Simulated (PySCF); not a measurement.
## NMR shielding calculation of C$_{2}$H$_{5}$F$_{3}$O$_{3}$Si

C$_{2}$H$_{5}$F$_{3}$O$_{3}$Si, SMILES O[SiH2]OCOC(F)(F)F, computed with GIAO PBE0/pcSseg-1 NMR shielding, non-relativistic, gas phase (PySCF 2.14.0).

The geometry comes from this level: GFN2-xTB, NEB image 6 of 0 to 8. It belongs to a series of runs on one base structure; here: NEB image 6 of 0 to 8. Figures and captions count atoms from 1; the log counts them from 0 in places.

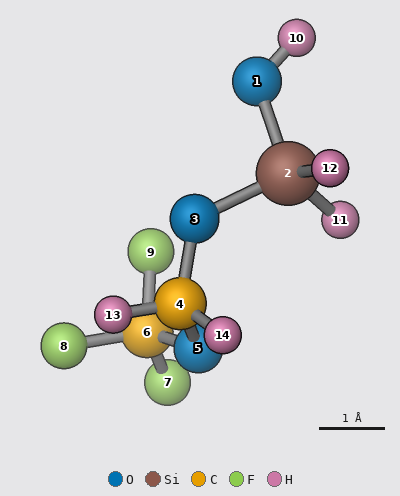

The structure (ball-and-stick view, seen at an oblique angle; atoms are numbered from 1 in the order of the input). Bond lengths as drawn: C–F 1.33 to 1.34 Å, C–H 1.10 Å, C–O 1.32 to 1.44 Å, H–O 0.95 Å, H–Si 1.46 Å and O–Si 1.61 to 1.64 Å.

## Input file
```
{"job": {"kind": "nmr", "xc": "PBE0", "basis": "pcSseg-1", "pop": false}, "charge": 0, "multiplicity": 1}
O     -2.020800     0.544200     1.838000
Si    -1.785500     0.254300     0.271800
O     -0.315300     0.956500     0.089100
C      0.547800     0.723500    -0.921400
O      1.057600    -0.619700    -0.910600
C      1.847600    -0.932700     0.104800
F      2.320300    -2.163200    -0.078500
F      2.912900    -0.120600     0.220200
F      1.261300    -0.929000     1.305500
H     -2.807100     0.254300     2.287200
H     -1.757100    -1.167500    -0.049700
H     -2.728400     0.980400    -0.577400
H      1.387400     1.426500    -0.851800
H      0.078600     0.792600    -1.909300
```

The first line tells a small driver script what to run in PySCF; the rest is the geometry in Å.

Hardware: 1 CPU thread, shared host.

Launch command:
```bash
OMP_NUM_THREADS=1 python <driver script> task.json out
```

## Log
```
coarse grid: 13416 points
cycle   1  E = -892.7963363323  dE =  1.733e+00  |g| = 1.349e+00  |ddm| = 3.301e+00
cycle   2  E = -892.4502444263  dE =  3.461e-01  |g| = 1.986e+00  |ddm| = 1.857e+00
cycle   3  E = -893.0984279937  dE = -6.482e-01  |g| = 1.168e-01  |ddm| = 1.249e+00
cycle   4  E = -893.0998185901  dE = -1.391e-03  |g| = 8.263e-02  |ddm| = 1.225e-01
cycle   5  E = -893.1009256554  dE = -1.107e-03  |g| = 8.659e-03  |ddm| = 4.530e-02
cycle   6  E = -893.1009346377  dE = -8.982e-06  |g| = 4.325e-03  |ddm| = 6.804e-03
cycle   7  E = -893.1009376112  dE = -2.973e-06  |g| = 8.909e-04  |ddm| = 2.789e-03
final grid: 129640 points
cycle   8  E = -893.2027054762  dE = -4.135e-05  |g| = 1.204e-02  |ddm| = 1.932e-02
cycle   9  E = -893.2026836427  dE =  2.183e-05  |g| = 1.664e-02  |ddm| = 1.432e-02
cycle  10  E = -893.2027289927  dE = -4.535e-05  |g| = 7.234e-04  |ddm| = 8.743e-03
cycle  11  E = -893.2027290779  dE = -8.518e-08  |g| = 3.037e-04  |ddm| = 6.191e-04
cycle  12  E = -893.2027290922  dE = -1.433e-08  |g| = 7.052e-05  |ddm| = 1.799e-04
cycle  13  E = -893.2027290930  dE = -7.553e-10  |g| = 1.942e-05  |ddm| = 5.699e-05
```

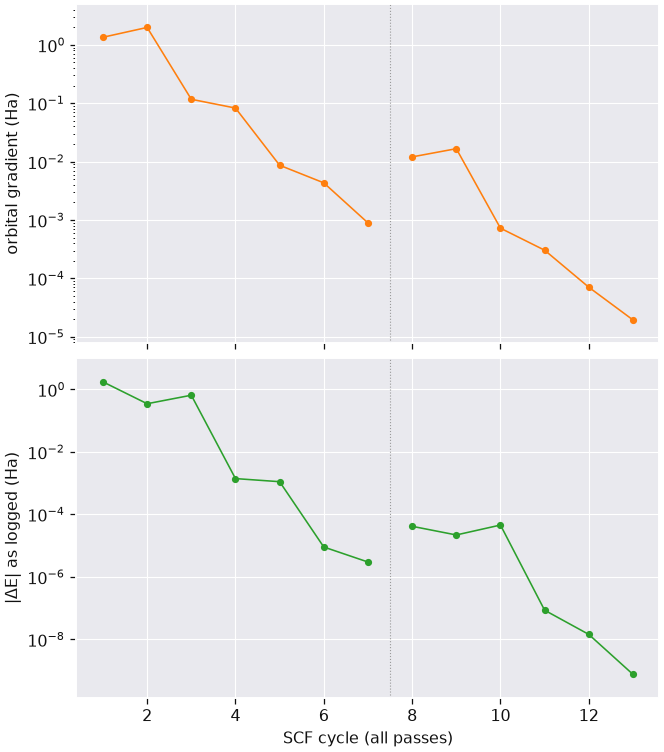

Convergence of the self-consistent field: orbital gradient and size of the energy change against the SCF cycle. The dotted line marks the change from a coarse to the final integration grid. The first 7 cycles use a coarse grid, the final grid takes over at cycle 8, and the field converges after 13 cycles in all.

```
converged SCF energy = -893.2027290930

GIAO shielding tensors (ppm)
atom      isotropic    diamagn.    paramagn.     s11        s22        s33       span
  0 O      310.296     385.917     -75.621    275.994    288.359    366.533     90.539
  1 Si     379.037     880.143    -501.106    355.692    365.159    416.259     60.566
  2 O      258.836     397.167    -138.331    209.972    259.825    306.710     96.738
  3 C       98.492     240.253    -141.761     67.994    102.481    125.000     57.006
  4 O      185.227     400.393    -215.166    147.160    188.842    219.678     72.518
  5 C       55.664     236.639    -180.975     49.330     52.405     65.257     15.927
  6 F      242.275     468.331    -226.056    174.754    197.128    354.943    180.189
  7 F      254.631     470.701    -216.070    164.895    234.241    364.756    199.861
  8 F      238.948     476.100    -237.151    166.541    203.562    346.742    180.201
  9 H       30.593      29.784       0.810     22.253     24.061     45.466     23.212
 10 H       26.454      30.985      -4.532     22.883     26.063     30.414      7.531
 11 H       26.620      29.327      -2.707     23.190     24.389     32.280      9.091
 12 H       25.920      28.134      -2.215     21.261     26.449     30.048      8.788
 13 H       26.355      28.806      -2.451     21.329     26.314     31.421     10.092
```

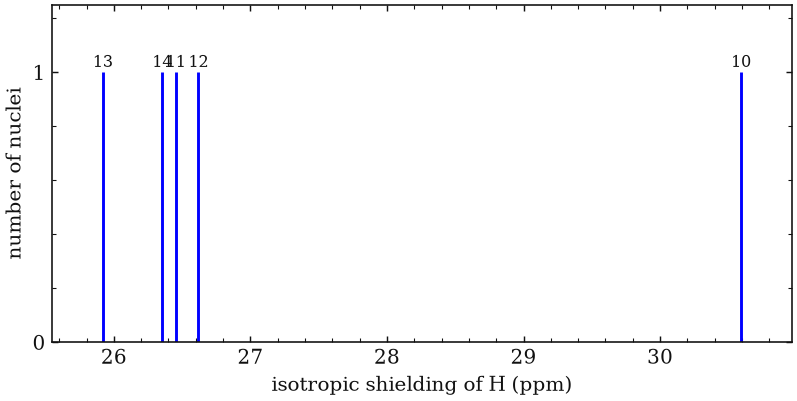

Isotropic shieldings of the hydrogen nuclei in this fixed geometry, labelled by atom number; shielding grows to the right, so chemical shift grows to the left. The least shielded is H13 (25.9 ppm), the most shielded H10 (30.6 ppm).

## Summary

```json
{"quantity": "outcome", "value": "converged"}
{"quantity": "total energy", "value": "−893.202729 hartree"}
{"quantity": "HOMO", "value": "−8.86 eV"}
{"quantity": "LUMO", "value": "0.24 eV"}
{"quantity": "dipole moment", "value": "3.35 D"}
{"quantity": "isotropic shielding, O", "value": "185.2 to 310.3 ppm"}
{"quantity": "isotropic shielding, Si", "value": "379.0 ppm"}
{"quantity": "isotropic shielding, C", "value": "55.7 to 98.5 ppm"}
{"quantity": "isotropic shielding, F", "value": "238.9 to 254.6 ppm"}
{"quantity": "isotropic shielding, H", "value": "25.9 to 30.6 ppm"}
{"quantity": "wall time", "value": "65 s"}
{"quantity": "peak memory", "value": "0.85 GiB"}
```

Hardware: one thread of Intel Xeon at 2.5 GHz. The machine was shared with other jobs.
